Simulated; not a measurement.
# Layer-resolved density of states of six layers of 1T-PtTe₂

The density of states of six layers of 1T-PtTe₂, projected onto the atoms of each layer (PBE-D3(BJ), 12 × 12 k-points in the plane). Symbols along the top name the layers, the dashed line is the Fermi level. The brightest or darkest 1 % of values share one colour.

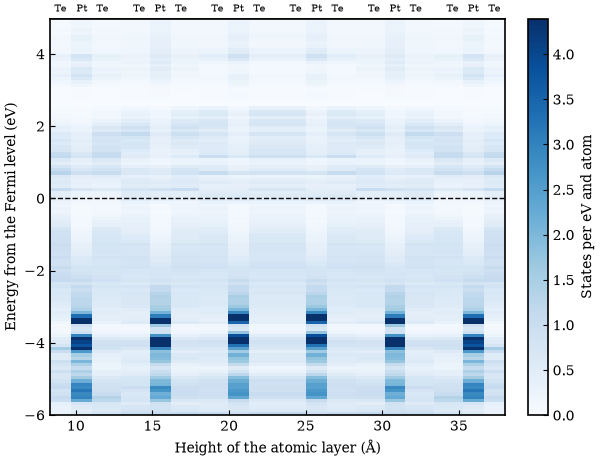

Within 1 eV of the Fermi level the Te layers at 9.0 and 37.3 Å have the most states, 0.57 per eV and atom, and the Pt layers at 10.4, 20.6, 25.7 and 35.9 Å the fewest, 0.30. Spin–orbit coupling is left out. Whether such a sheet can be made isn't tested here.

Values given without a source come from calculations.

Measured cost: 5.2 min on 4 threads of Arm Neoverse V1, shared host (SCF, bands and DOS, PBE-D3(BJ), Te2Pt, 18 atoms, k-mesh 12×12×1, cutoff 420 eV).
